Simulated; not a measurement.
# Residual resistivity of an alloy: Al(111) with 4 layers of random Al-Os, 2x2, part 2 of 2

Wanted: resistance against the alloy's length, first Al(111) with 4 layers of random Al-Os, 2x2.

unnamed code; plane-wave DFT, PBE, PAW files; ballistic transport by layer matching (Landauer), zero bias; PAW set soft_1.

So far. Step 2 (With 4 alloy layers): Over the solved energies the transmission per spin lies between 1.82 and 1.88, out of 5.46 channels of the lead on average (up to 5.59). The log calls the step of a lead's potential too much.

### Step 3. With 8 alloy layers

System of this step: Al(111) with 8 layers of random Al-Os, 2x2. The cell holds 56 atoms: 40 Al and 16 Os. Its edges and angles: a = 5.725 Å, b = 5.725 Å, c = 32.761 Å, α = 87.5°, β = 92.5°, γ = 120.0°. It derives from Al. Regions: lead, 24 atoms (24 Al); scattering region, 32 atoms (16 Al and 16 Os). The structure is stacked along c, and the current runs across the ab planes.

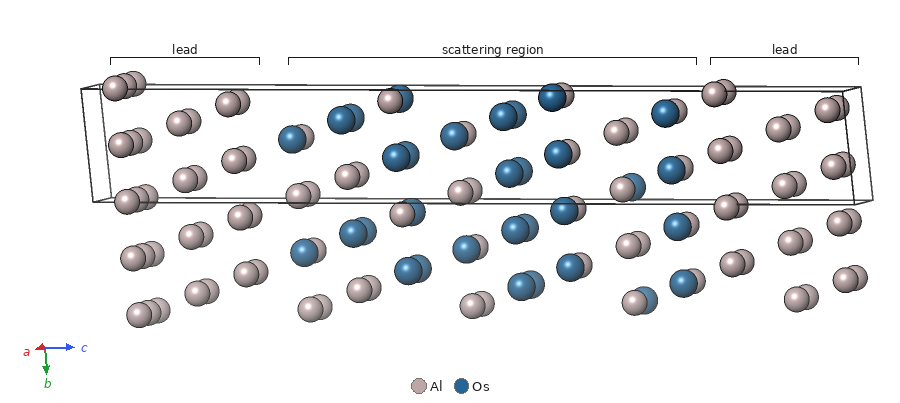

The cell of this step (aluminium light grey, osmium blue). 1×2×1 cells are drawn. Some periodic images of atoms are drawn too.

Contents of input.yaml:

```yaml
crystal:
  lattice:
    - [5.7246940741, 0.0, 0.0]
    - [-2.862347037, 4.957730497, 0.0]
    - [-1.4311735185, 0.8262884162, 32.7193519684]
  atoms:
    - { symbol: Al, position: [0.005952381, 0.994047619, 0.0357142857] }
    - { symbol: Al, position: [0.005952381, 0.494047619, 0.0357142857] }
    - { symbol: Al, position: [0.505952381, 0.994047619, 0.0357142857] }
    - { symbol: Al, position: [0.505952381, 0.494047619, 0.0357142857] }
    - { symbol: Al, position: [0.1845238095, 0.3154761905, 0.1071428571] }
    - { symbol: Al, position: [0.1845238095, 0.8154761905, 0.1071428571] }
    - { symbol: Al, position: [0.6845238095, 0.3154761905, 0.1071428571] }
    - { symbol: Al, position: [0.6845238095, 0.8154761905, 0.1071428571] }
    - { symbol: Al, position: [0.3630952381, 0.1369047619, 0.1785714286] }
    - { symbol: Al, position: [0.3630952381, 0.6369047619, 0.1785714286] }
    - { symbol: Al, position: [0.8630952381, 0.1369047619, 0.1785714286] }
    - { symbol: Al, position: [0.8630952381, 0.6369047619, 0.1785714286] }
    - { symbol: Al, position: [0.0416666667, 0.9583333333, 0.25] }
    - { symbol: Al, position: [0.0416666667, 0.4583333333, 0.25] }
    - { symbol: Al, position: [0.5416666667, 0.9583333333, 0.25] }
    - { symbol: Os, position: [0.5416666667, 0.4583333333, 0.25] }
    - { symbol: Os, position: [0.2202380952, 0.2797619048, 0.3214285714] }
    - { symbol: Al, position: [0.2202380952, 0.7797619048, 0.3214285714] }
    - { symbol: Os, position: [0.7202380952, 0.2797619048, 0.3214285714] }
    - { symbol: Al, position: [0.7202380952, 0.7797619048, 0.3214285714] }
    - { symbol: Os, position: [0.3988095238, 0.1011904762, 0.3928571429] }
    - { symbol: Os, position: [0.3988095238, 0.6011904762, 0.3928571429] }
    - { symbol: Al, position: [0.8988095238, 0.1011904762, 0.3928571429] }
    - { symbol: Os, position: [0.8988095238, 0.6011904762, 0.3928571429] }
    - { symbol: Al, position: [0.0773809524, 0.9226190476, 0.4642857143] }
    - { symbol: Al, position: [0.0773809524, 0.4226190476, 0.4642857143] }
    - { symbol: Al, position: [0.5773809524, 0.9226190476, 0.4642857143] }
    - { symbol: Os, position: [0.5773809524, 0.4226190476, 0.4642857143] }
    - { symbol: Os, position: [0.255952381, 0.244047619, 0.5357142857] }
    - { symbol: Os, position: [0.255952381, 0.744047619, 0.5357142857] }
    - { symbol: Os, position: [0.755952381, 0.244047619, 0.5357142857] }
    - { symbol: Os, position: [0.755952381, 0.744047619, 0.5357142857] }
    - { symbol: Al, position: [0.4345238095, 0.0654761905, 0.6071428571] }
    - { symbol: Al, position: [0.4345238095, 0.5654761905, 0.6071428571] }
    - { symbol: Os, position: [0.9345238095, 0.0654761905, 0.6071428571] }
    - { symbol: Os, position: [0.9345238095, 0.5654761905, 0.6071428571] }
    - { symbol: Os, position: [0.1130952381, 0.8869047619, 0.6785714286] }
    - { symbol: Al, position: [0.1130952381, 0.3869047619, 0.6785714286] }
    - { symbol: Al, position: [0.6130952381, 0.8869047619, 0.6785714286] }
    - { symbol: Al, position: [0.6130952381, 0.3869047619, 0.6785714286] }
    - { symbol: Al, position: [0.2916666667, 0.2083333333, 0.75] }
    - { symbol: Al, position: [0.2916666667, 0.7083333333, 0.75] }
    - { symbol: Os, position: [0.7916666667, 0.2083333333, 0.75] }
    - { symbol: Os, position: [0.7916666667, 0.7083333333, 0.75] }
    - { symbol: Al, position: [0.4702380952, 0.0297619048, 0.8214285714] }
    - { symbol: Al, position: [0.4702380952, 0.5297619048, 0.8214285714] }
    - { symbol: Al, position: [0.9702380952, 0.0297619048, 0.8214285714] }
    - { symbol: Al, position: [0.9702380952, 0.5297619048, 0.8214285714] }
    - { symbol: Al, position: [0.1488095238, 0.8511904762, 0.8928571429] }
    - { symbol: Al, position: [0.1488095238, 0.3511904762, 0.8928571429] }
    - { symbol: Al, position: [0.6488095238, 0.8511904762, 0.8928571429] }
    - { symbol: Al, position: [0.6488095238, 0.3511904762, 0.8928571429] }
    - { symbol: Al, position: [0.3273809524, 0.1726190476, 0.9642857143] }
    - { symbol: Al, position: [0.3273809524, 0.6726190476, 0.9642857143] }
    - { symbol: Al, position: [0.8273809524, 0.1726190476, 0.9642857143] }
    - { symbol: Al, position: [0.8273809524, 0.6726190476, 0.9642857143] }
kpoints:
  mp_grid: { grid: [5, 5, 1] }
hamiltonian:
  xc: pbe
  pseudopotentials: { kind: paw, paw: { folder: soft_1 } }
scf:
  occupations: { method: fermi_dirac, width: 0.1 }
output:
  transmission:
    leads: [[0, 4]]
    kmesh: [10, 10]
    e_range: [-0.05, 0.05]
    de: 0.05
  write_potential: true
  write_density: true
  volumetric_format: npy
```

Started as:

```bash
$ dft run input.yaml --threads 4 --pin off --max-ram 15360MiB --backend cpu --events-out ev --progress --plain --runs-dir out
```

Numbers of over 12 decimals in the logs are rounded to 6 here.

Log:

```text
[...]
Crystal: 56 atoms, lattice volume = 928.624 Å³
Basis set: ecut = 420 eV, 18271 PW (Γ)
Bands: 244, of which v1, the nominal top of the filled ones, is band 188 counted from 1 (187 counted from 0)
Symmetry: 1 space group operations
[...]
k-points: 13 of 25 (time reversal used)
[...]
SCF iter   1: F=—  HF=-203680.205100 eV  |F-HF|=—  |Δ(HF+E_count)|=         —  Δρ=5.48e-2  dr2=2.23e2  ethr=3.10e-3  ⟨swp⟩=6.2  Hψ=12352  notcnv=0  defer=2
[...]
SCF iter   9: F=-203672.047545 eV  HF=-203672.047545 eV  |F-HF|=3.44e-8  |Δ(HF+E_count)|=   1.99e-8  Δρ=9.69e-7  dr2=3.76e-8  ethr=2.66e-11  ⟨swp⟩=10.3  Hψ=8940  notcnv=0
SCF 1 converged in 9 iterations: F = -203672.047545 eV  dr2 = 3.76e-8
[...]
transmission: 274 of 2704 steps passed
transmission: 542 of 2704 steps passed
[...]
transmission: 2704 of 2704 steps passed
SCF converged after 9 iterations
Free energy (F): -203672.047545 eV
[...]
Internal energy: -203670.672724 eV  (E = F + TS)
E sigma→0 (E₀):  -203671.360134 eV
Entropy (-TS):   -1.374820 eV (-24.550 meV/atom)
Fermi energy:    11.520771 eV
[...]
--- Band table (eV; the first three rows and the last of 13) ---
  k-point 0: bands = [... 184 lower, 11.2254, 11.2520, 11.2941, 11.3366, 11.3586, 11.4095, 11.4284, 11.5347, ... 52 higher]
  k-point 1: bands = [... 184 lower, 11.2474, 11.3010, 11.3676, 11.4049, 11.4652, 11.4983, 11.5298, 11.5761, ... 52 higher]
  k-point 2: bands = [... 184 lower, 11.3947, 11.4284, 11.4890, 11.5748, 11.5912, 11.6394, 11.6798, 11.7198, ... 52 higher]
  k-point 12: bands = [... 184 lower, 11.3696, 11.4391, 11.4642, 11.4999, 11.5521, 11.6096, 11.6463, 11.6982, ... 52 higher]
--- Transmission ---
  basis      : 253 plane waves across, 52 finite elements along
  points     : 52, standing for a mesh of 10 x 10
[...]
channels       : 5.590000e0 a spin
[...]
junction   : crystal 0 to crystal 0, 0.70 to 31.08 Å
    transmission   : 9.953332e-1 a spin
[...]
```

The job ended after 9.6 min (4 threads of Arm Neoverse V1, shared host; peak memory 5 GiB).

Numbers from this step:

```
free energy                                   : -203672.0475 eV
energy at zero smearing                       : -203671.3601 eV
Fermi energy                                  : 11.52 eV
transmission per spin nearest the Fermi level : 0.9953
step of the lead's potential                  : 24 meV
```

Per spin. Transmission, zone mean against energy, zero at the Fermi level:

```
energy (eV)  transmission, zone mean
    -0.0500                     1.01
     0.0000                    0.995
     0.0500                    0.998
```

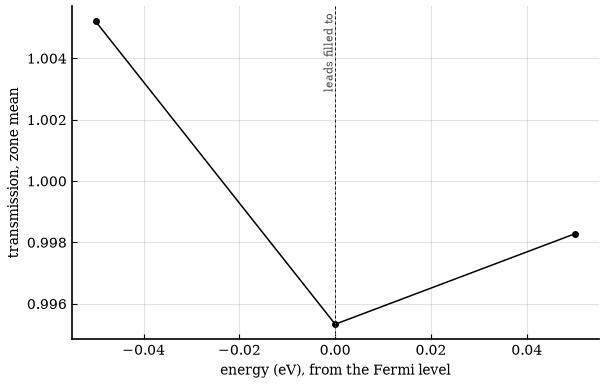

Transmission, zone mean against energy.

Over the solved energies the transmission per spin lies between 0.995 and 1.01, out of 5.49 channels of the lead on average (up to 5.59).

### Step 4. With 12 alloy layers

System of this step: Al(111) with 12 layers of random Al-Os, 2x2. The cell holds 72 atoms: 48 Al and 24 Os. Its edges and angles: a = 5.725 Å, b = 5.725 Å, c = 42.068 Å, α = 90.0°, β = 90.0°, γ = 120.0°. It derives from Al. Regions: lead, 24 atoms (24 Al); scattering region, 48 atoms (24 Os and 24 Al). The structure is stacked along c, and the current runs across the ab planes.

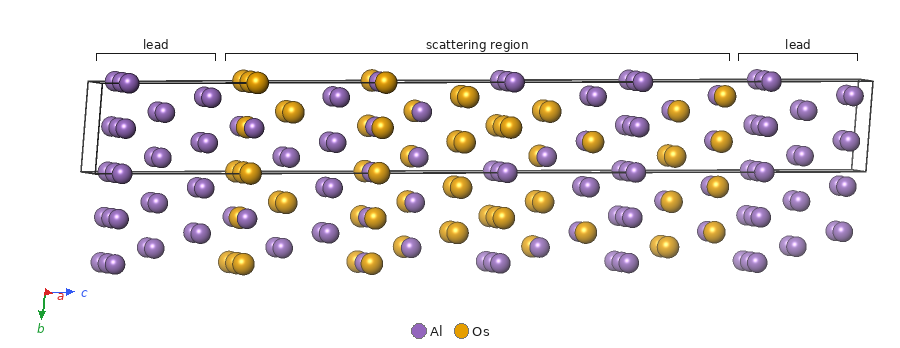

The cell of this step (aluminium purple, osmium orange). 1×2×1 cells are drawn. Some periodic images of atoms are drawn too.

Contents of input.yaml:

```yaml
crystal:
  lattice:
    - [5.7246940741, 0.0, 0.0]
    - [-2.862347037, 4.957730497, 0.0]
    - [0.0, 0.0, 42.0677382451]
  atoms:
    - { symbol: Al, position: [0.0, 0.0, 0.0277777778] }
    - { symbol: Al, position: [0.0, 0.5, 0.0277777778] }
    - { symbol: Al, position: [0.5, 0.0, 0.0277777778] }
    - { symbol: Al, position: [0.5, 0.5, 0.0277777778] }
    - { symbol: Al, position: [0.1666666667, 0.3333333333, 0.0833333333] }
    - { symbol: Al, position: [0.1666666667, 0.8333333333, 0.0833333333] }
    - { symbol: Al, position: [0.6666666667, 0.3333333333, 0.0833333333] }
    - { symbol: Al, position: [0.6666666667, 0.8333333333, 0.0833333333] }
    - { symbol: Al, position: [0.3333333333, 0.1666666667, 0.1388888889] }
    - { symbol: Al, position: [0.3333333333, 0.6666666667, 0.1388888889] }
    - { symbol: Al, position: [0.8333333333, 0.1666666667, 0.1388888889] }
    - { symbol: Al, position: [0.8333333333, 0.6666666667, 0.1388888889] }
    - { symbol: Os, position: [0.0, 0.0, 0.1944444444] }
    - { symbol: Al, position: [0.0, 0.5, 0.1944444444] }
    - { symbol: Os, position: [0.5, 0.0, 0.1944444444] }
    - { symbol: Os, position: [0.5, 0.5, 0.1944444444] }
    - { symbol: Os, position: [0.1666666667, 0.3333333333, 0.25] }
    - { symbol: Al, position: [0.1666666667, 0.8333333333, 0.25] }
    - { symbol: Os, position: [0.6666666667, 0.3333333333, 0.25] }
    - { symbol: Al, position: [0.6666666667, 0.8333333333, 0.25] }
    - { symbol: Al, position: [0.3333333333, 0.1666666667, 0.3055555556] }
    - { symbol: Al, position: [0.3333333333, 0.6666666667, 0.3055555556] }
    - { symbol: Al, position: [0.8333333333, 0.1666666667, 0.3055555556] }
    - { symbol: Al, position: [0.8333333333, 0.6666666667, 0.3055555556] }
    - { symbol: Os, position: [0.0, 0.0, 0.3611111111] }
    - { symbol: Os, position: [0.0, 0.5, 0.3611111111] }
    - { symbol: Al, position: [0.5, 0.0, 0.3611111111] }
    - { symbol: Al, position: [0.5, 0.5, 0.3611111111] }
    - { symbol: Os, position: [0.1666666667, 0.3333333333, 0.4166666667] }
    - { symbol: Os, position: [0.1666666667, 0.8333333333, 0.4166666667] }
    - { symbol: Al, position: [0.6666666667, 0.3333333333, 0.4166666667] }
    - { symbol: Al, position: [0.6666666667, 0.8333333333, 0.4166666667] }
    - { symbol: Os, position: [0.3333333333, 0.1666666667, 0.4722222222] }
    - { symbol: Os, position: [0.3333333333, 0.6666666667, 0.4722222222] }
    - { symbol: Os, position: [0.8333333333, 0.1666666667, 0.4722222222] }
    - { symbol: Os, position: [0.8333333333, 0.6666666667, 0.4722222222] }
    - { symbol: Al, position: [0.0, 0.0, 0.5277777778] }
    - { symbol: Os, position: [0.0, 0.5, 0.5277777778] }
    - { symbol: Al, position: [0.5, 0.0, 0.5277777778] }
    - { symbol: Os, position: [0.5, 0.5, 0.5277777778] }
    - { symbol: Os, position: [0.1666666667, 0.3333333333, 0.5833333333] }
    - { symbol: Os, position: [0.1666666667, 0.8333333333, 0.5833333333] }
    - { symbol: Os, position: [0.6666666667, 0.3333333333, 0.5833333333] }
    - { symbol: Al, position: [0.6666666667, 0.8333333333, 0.5833333333] }
    - { symbol: Al, position: [0.3333333333, 0.1666666667, 0.6388888889] }
    - { symbol: Al, position: [0.3333333333, 0.6666666667, 0.6388888889] }
    - { symbol: Al, position: [0.8333333333, 0.1666666667, 0.6388888889] }
    - { symbol: Os, position: [0.8333333333, 0.6666666667, 0.6388888889] }
    - { symbol: Al, position: [0.0, 0.0, 0.6944444444] }
    - { symbol: Al, position: [0.0, 0.5, 0.6944444444] }
    - { symbol: Al, position: [0.5, 0.0, 0.6944444444] }
    - { symbol: Al, position: [0.5, 0.5, 0.6944444444] }
    - { symbol: Al, position: [0.1666666667, 0.3333333333, 0.75] }
    - { symbol: Os, position: [0.1666666667, 0.8333333333, 0.75] }
    - { symbol: Os, position: [0.6666666667, 0.3333333333, 0.75] }
    - { symbol: Os, position: [0.6666666667, 0.8333333333, 0.75] }
    - { symbol: Al, position: [0.3333333333, 0.1666666667, 0.8055555556] }
    - { symbol: Al, position: [0.3333333333, 0.6666666667, 0.8055555556] }
    - { symbol: Os, position: [0.8333333333, 0.1666666667, 0.8055555556] }
    - { symbol: Os, position: [0.8333333333, 0.6666666667, 0.8055555556] }
    - { symbol: Al, position: [0.0, 0.0, 0.8611111111] }
    - { symbol: Al, position: [0.0, 0.5, 0.8611111111] }
    - { symbol: Al, position: [0.5, 0.0, 0.8611111111] }
    - { symbol: Al, position: [0.5, 0.5, 0.8611111111] }
    - { symbol: Al, position: [0.1666666667, 0.3333333333, 0.9166666667] }
    - { symbol: Al, position: [0.1666666667, 0.8333333333, 0.9166666667] }
    - { symbol: Al, position: [0.6666666667, 0.3333333333, 0.9166666667] }
    - { symbol: Al, position: [0.6666666667, 0.8333333333, 0.9166666667] }
    - { symbol: Al, position: [0.3333333333, 0.1666666667, 0.9722222222] }
    - { symbol: Al, position: [0.3333333333, 0.6666666667, 0.9722222222] }
    - { symbol: Al, position: [0.8333333333, 0.1666666667, 0.9722222222] }
    - { symbol: Al, position: [0.8333333333, 0.6666666667, 0.9722222222] }
kpoints:
  mp_grid: { grid: [5, 5, 1] }
hamiltonian:
  xc: pbe
  pseudopotentials: { kind: paw, paw: { folder: soft_1 } }
scf:
  occupations: { method: fermi_dirac, width: 0.1 }
output:
  transmission:
    leads: [[0, 4]]
    kmesh: [10, 10]
    e_range: [-0.05, 0.05]
    de: 0.05
  write_potential: true
  write_density: true
  volumetric_format: npy
```

Log:

```text
[...]
Crystal: 72 atoms, lattice volume = 1193.945 Å³
Basis set: ecut = 420 eV, 23469 PW (Γ)
Bands: 336, of which v1, the nominal top of the filled ones, is band 264 counted from 1 (263 counted from 0)
Symmetry: 1 space group operations
[...]
k-points: 13 of 25 (time reversal used)
[...]
SCF iter   1: F=—  HF=-299070.960961 eV  |F-HF|=—  |Δ(HF+E_count)|=         —  Δρ=6.04e-2  dr2=2.53e2  ethr=3.10e-3  ⟨swp⟩=6.2  Hψ=16857  notcnv=0  defer=4
[...]
SCF iter   9: F=-299057.561267 eV  HF=-299057.561267 eV  |F-HF|=4.98e-8  |Δ(HF+E_count)|=   2.41e-7  Δρ=1.55e-6  dr2=6.11e-8  ethr=1.89e-11  ⟨swp⟩=10.1  Hψ=15822  notcnv=0
SCF 1 converged in 9 iterations: F = -299057.561267 eV  dr2 = 6.11e-8
[...]
transmission: 351 of 3432 steps passed
transmission: 693 of 3432 steps passed
[...]
transmission: 3432 of 3432 steps passed
SCF converged after 9 iterations
Free energy (F): -299057.561267 eV
[...]
Internal energy: -299055.664622 eV  (E = F + TS)
E sigma→0 (E₀):  -299056.612945 eV
Entropy (-TS):   -1.896645 eV (-26.342 meV/atom)
Fermi energy:    12.117441 eV
[...]
--- Band table (eV; the first three rows and the last of 13) ---
  k-point 0: bands = [... 260 lower, 11.9150, 11.9262, 11.9640, 11.9759, 12.0064, 12.0202, 12.0789, 12.0945, ... 68 higher]
  k-point 1: bands = [... 260 lower, 11.9428, 11.9624, 12.0038, 12.0524, 12.0674, 12.1209, 12.1469, 12.1650, ... 68 higher]
  k-point 2: bands = [... 260 lower, 12.0389, 12.0770, 12.1213, 12.1612, 12.1927, 12.2100, 12.2501, 12.2697, ... 68 higher]
  k-point 12: bands = [... 260 lower, 12.0273, 12.0533, 12.0857, 12.1589, 12.1748, 12.1938, 12.2272, 12.2576, ... 68 higher]
--- Transmission ---
  basis      : 253 plane waves across, 66 finite elements along
  points     : 52, standing for a mesh of 10 x 10
[...]
channels       : 5.590000e0 a spin
[...]
junction   : crystal 0 to crystal 0, 0.70 to 40.43 Å
    transmission   : 7.561736e-1 a spin
[...]
```

Wall time 15 min (4 threads); peak memory 8.5 GiB.

This step gave:

| Property | Result |
| --- | --- |
| free energy | -299057.5613 eV |
| energy at zero smearing | -299056.6129 eV |
| Fermi energy | 12.12 eV |
| transmission per spin nearest the Fermi level | 0.7562 |
| step of the lead's potential | 24.9 meV |

Per spin. The transmission, zone mean by energy, zero at the Fermi level:

```csv
energy (eV),"transmission, zone mean"
-0.0500,0.739
0.0000,0.756
0.0500,0.762
```

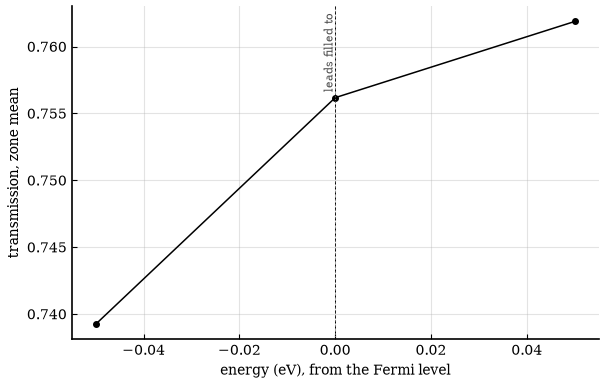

Transmission, zone mean, plotted against energy.

Over the solved energies the transmission per spin lies between 0.739 and 0.762, out of 5.46 channels of the lead on average (up to 5.59).

### Step 5. The fit

This step: plane-wave DFT, PBE, PAW files; ballistic transport by layer matching (Landauer), zero bias; residual resistivity from the slope of the area resistance, atoms on the host's lattice; PAW set soft_1.

Numbers from this step:

```yaml
resistivity: 154.1 µΩ cm
intercept: -0.04337 fΩ m²
scatter_about_the_fit: 0.1131 fΩ m²
```

Resistance, by row:

| run | length (Å) | T | channels N | RA (fΩ m²) |
| --- | --- | --- | --- | --- |
| n4 | 9.348 | 1.843 | 5.463 | 1.317 |
| n8 | 18.7 | 0.9996 | 5.49 | 2.997 |
| n12 | 28.05 | 0.7524 | 5.463 | 4.198 |

The area resistance by length of the alloy:

```
length of the alloy (Å)  area resistance (fΩ m²)
                   9.35                     1.32
                  18.70                     3.00
                  28.05                     4.20
```

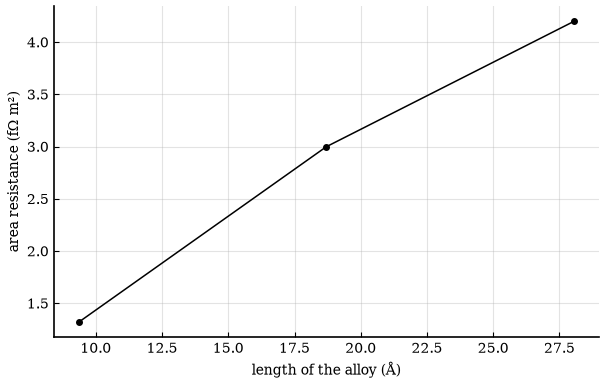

Area resistance, plotted against length of the alloy.

The area resistance goes from 1.3 to 4.2 fΩ m² between 9.3 and 28.0 Å, a slope of 154 µΩ cm.

By hand from the end points: (4.198 − 1.317) fΩ m² / (28.05 − 9.35) Å = 154 µΩ cm, since 1 fΩ m² per Å is 1000 µΩ cm.

### Step 6. Outcome

```
resistivity from the slope  : 154 µΩ cm
area resistance over 9.35 Å : 1.32 fΩ m²
area resistance over 18.7 Å : 3.00 fΩ m²
area resistance over 28.0 Å : 4.20 fΩ m²
```

**Reading.** The slope gives 154 µΩ cm. The points scatter by 0.11 fΩ m² about the line, with one random draw a length in a 2x2 cell, so the slope is a rough value. Read with a model of isotropic scattering on a spherical Fermi surface and the lead's 1.5×10¹⁵ S/m², this slope means a mean free path near 3.3 Å (a rough figure, since the alloy's own channel count differs); over these lengths the model's slope is within 3 % of its bulk resistivity, though a free path of a few ångströms strains the picture. The atoms sit on the host's lattice, so scattering by size misfit is left out. With 50 % of Os, whose own structure is another, this is a hypothetical phase. Spin-orbit coupling is left out, which matters for Os. A lead's potential steps by up to 33 meV from period to period, which the log calls too much, so longer leads could move the result.

[Logs are printed without paths, hosts, clocks, repeated set-up lines and the standing remarks that a program may print on its own settings, such as how far it seeks lower states.]

[Hosts, paths, dates, database ids (printed as entryN), source tags and the programs' standing remarks are cut or masked in the printed files.]
